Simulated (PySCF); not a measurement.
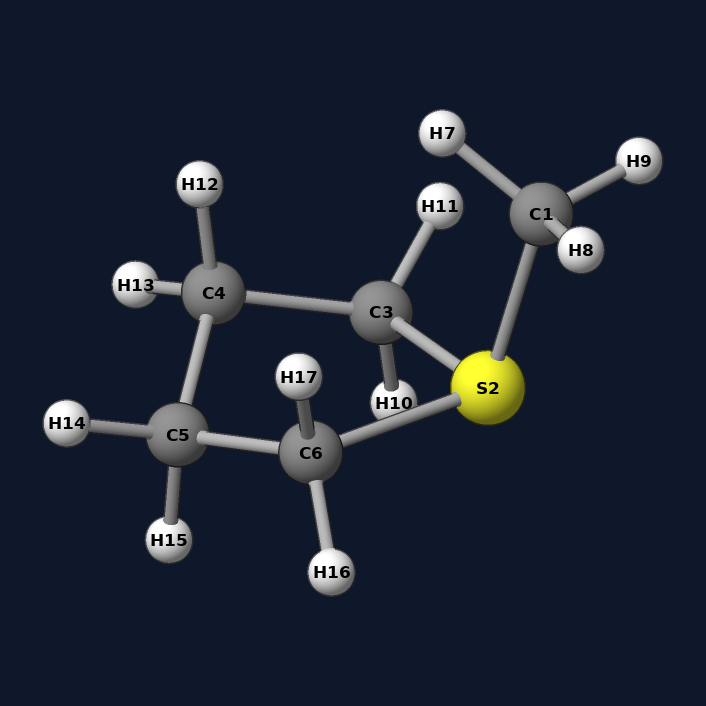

The questions are on isotropic NMR shieldings of the C atoms. State: charge +1, singlet. Computed geometry: PBE0-D3(BJ)/def2-SVP optimisation. No frequency run is at hand to confirm it as a minimum. Level of theory: GIAO PBE0/pcSseg-1 NMR shielding, non-relativistic, IEF-PCM acetone (PySCF 2.14.0).

List the isotropic NMR shieldings of the C atoms.

```
atom  σ (ppm)
  C1    155.6
  C3    134.5
  C4    154.7
  C5    152.1
  C6    131.8
```

Timing: the PBE0/pcSseg-1 NMR shielding run behind this (17 atoms in its input) needed 51 s of wall time on one thread (processor not recorded).
